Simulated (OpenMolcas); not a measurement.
**C2H8Si (dimethylsilane): levels of theory compared**

We compute a comparison of 6 runs (B3LYP/6-31G*, B2PLYP/def2-SVP, SVWN5/def2-SVP, MP2/def2-SVP, CCSD(T)/def2-SVP) of C2H8Si (dimethylsilane). 

Program for the calculation: OpenMolcas 26.06.

## 1. The structure to begin with

C2H8Si: 11 atoms, total charge 0, spin state singlet. As SMILES, `C[SiH2]C`. The C1–H6 distance was set to 1.967 Å, away from the relaxed value. At this shape a bond of the SMILES string is far longer than usual.

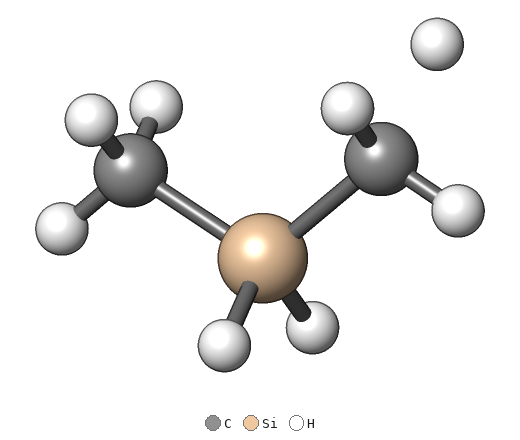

The structure, seen from a chosen angle (carbon grey, silicon light orange, hydrogen white).

## 2. The energy at B3LYP/6-31G(d) (spherical functions) (run 1)

test.input reads:

```
* C2H8Si Kohn-Sham DFT
&GATEWAY
BasLib=$CurrDir
Coord
11
angstrom
C       -0.926435       0.425019      -1.335867
Si      -0.185435      -1.195381      -0.762267
C        1.470365      -0.934481       0.071033
H       -1.892035       0.264719      -1.820767
H       -0.267935       0.922419      -2.052467
H       -1.204900       1.644900       0.182100
H       -0.016135      -2.106381      -1.930767
H       -1.121335      -1.861481       0.188633
H        2.181965      -0.466981      -0.614267
H        1.896365      -1.884181       0.402733
H        1.368565      -0.286981       0.945633
Basis=6-31Gs
Group=NoSym
&SEWARD
GridInput
Grid=UltraFine
End of Grid
&SCF
KSDFT=B3LYP
Thresholds=1e-10 1e-07 1e-07 1e-05
PrOrbitals=1 1
```

The basis set 6-31G* is read from a file made from the Basis Set Exchange's data (not shown).

Run with:

```sh
$ export MOLCAS_MEM=1860
$ pymolcas test.input > test.log
```

Log:

```text
--- Start Module: gateway ---
[...]
--- Stop Module: gateway /rc=_RC_ALL_IS_WELL_ ---
--- Start Module: seward ---
[...]
      Basis functions           62
--- Stop Module: seward /rc=_RC_ALL_IS_WELL_ ---
[...]
--- Start Module: scf ---
[...]
       Convergence after  14 Iterations
[...]
::    Total KS-DFT energy                            -370.4105616879
[...]
      Total spin, S                                     0.0000000000
[...]
      Total electronic charge=   34.000000
      Total            charge=   -0.000000
[...]
      Dipole Moment (debye):
      Origin of the operator (angstrom)=    0.0382   -0.7222   -0.6869
                   X=  5.7553E-01               Y= -1.5180E-02               Z= -6.3787E-01           Total=  8.5927E-01
      Quadrupole Moment (debye*angstrom):
[...]
--- Stop Module: scf /rc=_RC_ALL_IS_WELL_ ---
[...]
```

Wall time 20 s (1 thread of Arm Neoverse V2, shared host); peak memory 0.4 GiB.

## 3. A single-point energy at B3LYP/6-31G(d) (Cartesian functions) (run 2)

calc.inp reads:

```
>>> EXPORT MOLCAS_PRINT=2
&gateway
baslib=$CurrDir
coord
11
angstrom
C       -0.926435       0.425019      -1.335867
Si      -0.185435      -1.195381      -0.762267
C        1.470365      -0.934481       0.071033
H       -1.892035       0.264719      -1.820767
H       -0.267935       0.922419      -2.052467
H       -1.204900       1.644900       0.182100
H       -0.016135      -2.106381      -1.930767
H       -1.121335      -1.861481       0.188633
H        2.181965      -0.466981      -0.614267
H        1.896365      -1.884181       0.402733
H        1.368565      -0.286981       0.945633
basis=6-31Gs
group=NoSym
&seward
gridinput
Grid=UltraFine
End of Grid
&scf
ksdft=B3LYP
thresholds=1e-10 1e-07 1e-07 1e-05
prorbitals=1 2
```

The basis set 6-31G* is read from a file made from the Basis Set Exchange's data (not shown).

Run with:

```sh
$ export MOLCAS_MEM=1860
$ pymolcas calc.inp > calc.log
```

Log:

```text
--- Start Module: gateway ---
[...]
--- Stop Module: gateway /rc=_RC_ALL_IS_WELL_ ---
--- Start Module: seward ---
[...]
      Basis functions           65
--- Stop Module: seward /rc=_RC_ALL_IS_WELL_ ---
[...]
--- Start Module: scf ---
[...]
       Convergence after  14 Iterations
[...]
::    Total KS-DFT energy                            -370.4138015207
[...]
      Total spin, S                                     0.0000000000
[...]
      Total electronic charge=   34.000000
      Total            charge=   -0.000000
[...]
      Dipole Moment (debye):
      Origin of the operator (angstrom)=    0.0382   -0.7222   -0.6869
                   X=  5.7529E-01               Y= -1.5416E-02               Z= -6.3679E-01           Total=  8.5831E-01
      Quadrupole Moment (debye*angstrom):
[...]
--- Stop Module: scf /rc=_RC_ALL_IS_WELL_ ---
[...]
```

Wall time 21 s (1 thread of Arm Neoverse V2, shared host); peak memory 0.4 GiB.

Runs 3 to 4 aren't shown in full; the table further down has their settings and results.

## 4. The energy at MP2/def2-SVP (run 5)

test.input: that of step 2 with these lines changed.

```diff
@@ -1,5 +1,6 @@
-* C2H8Si Kohn-Sham DFT
+* C2H8Si MP2
+>>> EXPORT MOLCAS_PRINT=2
 &GATEWAY
-BasLib=$CurrDir
-Coord
+BASLIB=$CurrDir
+COORD
 11
@@ -17,11 +18,9 @@
 H        1.368565      -0.286981       0.945633
-Basis=6-31Gs
-Group=NoSym
+BASIS=def2-SVP
+GROUP=NoSym
 &SEWARD
-GridInput
-Grid=UltraFine
-End of Grid
 &SCF
-KSDFT=B3LYP
-Thresholds=1e-10 1e-07 1e-07 1e-05
-PrOrbitals=1 1
+THRESHOLDS=1e-10 1e-07 1e-07 1e-05
+PRORBITALS=1
+&MBPT2
+FROZEN=7
```

The basis set def2-SVP is read from a file made from the Basis Set Exchange's data (not shown).

Run with:

```sh
$ export MOLCAS_MEM=1860
$ pymolcas test.input > test.log
```

Log:

```text
--- Start Module: gateway ---
[...]
--- Stop Module: gateway /rc=_RC_ALL_IS_WELL_ ---
[...]
      Basis functions           86
[...]
--- Start Module: scf ---
[...]
       Convergence after  13 Iterations
[...]
::    Total SCF energy                               -369.0509714095
[...]
      Total spin, S                                     0.0000000000
[...]
      Total electronic charge=   34.000000
      Total            charge=   -0.000000
[...]
      Dipole Moment (debye):
      Origin of the operator (angstrom)=    0.0382   -0.7222   -0.6869
                   X=  5.8335E-01               Y= -3.1727E-01               Z= -8.3229E-01           Total=  1.0647E+00
      Quadrupole Moment (debye*angstrom):
[...]
--- Stop Module: scf /rc=_RC_ALL_IS_WELL_ ---
[...]
--- Start Module: mbpt2 ---
[...]
WARNING!
Default frozen orbitals as non valence orbitals is overwritten by user input.
Default values:   4
[...]
       Reference weight ( Cref**2 )         =        0.85776
::    Total MBPT2 energy                             -369.4599645832
[...]
      Total MBPT2 calculations                           0.21      0.24
--- Stop Module: mbpt2 /rc=_RC_ALL_IS_WELL_ ---
[...]
```

It took 5.4 s on 1 thread of Arm Neoverse V2, shared host; peak memory 0.47 GiB.

## 5. A single-point energy at CCSD(T)/def2-SVP (run 6)

mol.xyz reads:

```xyz
11

C     -0.926435     0.425019    -1.335867
Si    -0.185435    -1.195381    -0.762267
C      1.470365    -0.934481     0.071033
H     -1.892035     0.264719    -1.820767
H     -0.267935     0.922419    -2.052467
H     -1.204900     1.644900     0.182100
H     -0.016135    -2.106381    -1.930767
H     -1.121335    -1.861481     0.188633
H      2.181965    -0.466981    -0.614267
H      1.896365    -1.884181     0.402733
H      1.368565    -0.286981     0.945633
```

mol.input reads:

```
* C2H8Si CCSD(T)
&gateway
baslib=$CurrDir
coord=mol.xyz
basis=def2-SVP
group=NoSym
&seward
&scf
thresholds=1e-10 1e-07 1e-07 1e-05
prorbitals=0
&rasscf
fileorb=$Project.ScfOrb
spin=1
nactel=0 0 0
inactive=17
ras2=0
outorbitals=Canonical
orblisting=Nothing
&motra
jobiph
frozen=7
&ccsdt
cct
triples=2
iterations=80
accuracy=1e-08
extrapolation=5 4
```

The basis set def2-SVP is read from a file made from the Basis Set Exchange's data (not shown).

Run with:

```sh
$ export MOLCAS_MEM=1860
$ pymolcas mol.input > mol.log
```

Log:

```text
--- Start Module: gateway ---
[...]
--- Stop Module: gateway /rc=_RC_ALL_IS_WELL_ ---
[...]
      Basis functions           86
[...]
       Convergence after  13 Iterations
[...]
::    Total SCF energy                               -369.0509714095
[...]
      Total spin, S                                     0.0000000000
[...]
      Number of active orbitals                  0
[...]
      Spin quantum number                      0.0
[...]
      Active orbitals                            0
[...]
      Number of CSFs                             1
[...]
      Number of root(s) required                 1
[...]
      Convergence after  4 iterations
[...]
      Natural orbitals and occupation numbers for root  1
      ************************************************************************************************************************
      *                                                    Final results                                                     *
      ************************************************************************************************************************
[...]
::    RASSCF root number  1 Total energy:   -369.05097141
[...]
      Total electronic charge=   34.000000
      Total            charge=   -0.000000
[...]
      Dipole Moment (debye):
      Origin of the operator (angstrom)=    0.0382   -0.7222   -0.6869
                   X=  5.8335E-01               Y= -3.1727E-01               Z= -8.3229E-01           Total=  1.0647E+00
      Quadrupole Moment (debye*angstrom):
[...]
--- Start Module: motra ---
[...]
--- Stop Module: motra /rc=_RC_ALL_IS_WELL_ ---
[...]
--- Start Module: ccsdt ---
[...]
      Convergence after                    16  Iterations
      Total energy (diff) :    -369.52314667      -0.00000001
[...]
 METHOD                       : CCSD+T(CCSD)+<T3(1)WT1> = CCSD(T)
[...]
       CCSD     =      -369.5231466661505
[...]
```

Wall time 47 s (1 thread of Arm Neoverse V2, shared host); peak memory 0.47 GiB.

## 6. All runs side by side

```
run                               level  Cartesian functions  frozen core orbitals  energy (Eh)  dipole moment (D) of the reference  HOMO energy (eV)  LUMO energy (eV)  wall time
  1  B3LYP/6-31G* (spherical functions)                   no                     –  -370.410562                                0.86             -7.62             -1.88       20 s
  2  B3LYP/6-31G* (Cartesian functions)                  yes                     –  -370.413802                                0.86             -7.62             -1.88       21 s
  3                     B2PLYP/def2-SVP                   no                     7  -370.017902                                0.86             -8.83             -0.53       27 s
  4                      SVWN5/def2-SVP                   no                     –  -368.300184                                0.68             -6.94             -2.87       20 s
  5                        MP2/def2-SVP                   no                     7  -369.459965                                1.06            -10.28              1.76      5.4 s
  6                    CCSD(T)/def2-SVP                   no                     7  -369.538590                                1.06            -10.28              1.76       47 s
```

## 7. Results

```
                                          quantity          value
                               run 6: total energy  -369.53859 Eh
         run 6: dipole moment (mean-field density)         1.06 D
        run 6: HOMO energy (Hartree–Fock orbitals)      -10.28 eV
        run 6: LUMO energy (Hartree–Fock orbitals)        1.76 eV
      run 6: HOMO–LUMO gap (Hartree–Fock orbitals)       12.04 eV
run 6: correlation energy (7 core orbitals frozen)     -487.6 mEh
                             run 6: (T) correction     -15.44 mEh
```

In words: Over runs 1, 2, 3, 4 the dipole moment (its size) runs from 0.68 D (SVWN5/def2-SVP) to 0.86 D (B2PLYP/def2-SVP). A double hybrid's value is that of its SCF part. Over runs 1, 2, 3, 4 the HOMO–LUMO gap runs from 4.07 eV (SVWN5/def2-SVP) to 8.30 eV (B2PLYP/def2-SVP). For B2PLYP the log adds the whole second-order term; the table takes 0.27 of it, as the functional is defined. Totals of different functionals can't be ranked against each other. In runs 1, 2, 3, 4, 5, 6 a closed-shell determinant meets a far-stretched bond, which it describes badly. All runs together took 2.3 min, the longest 47 s.
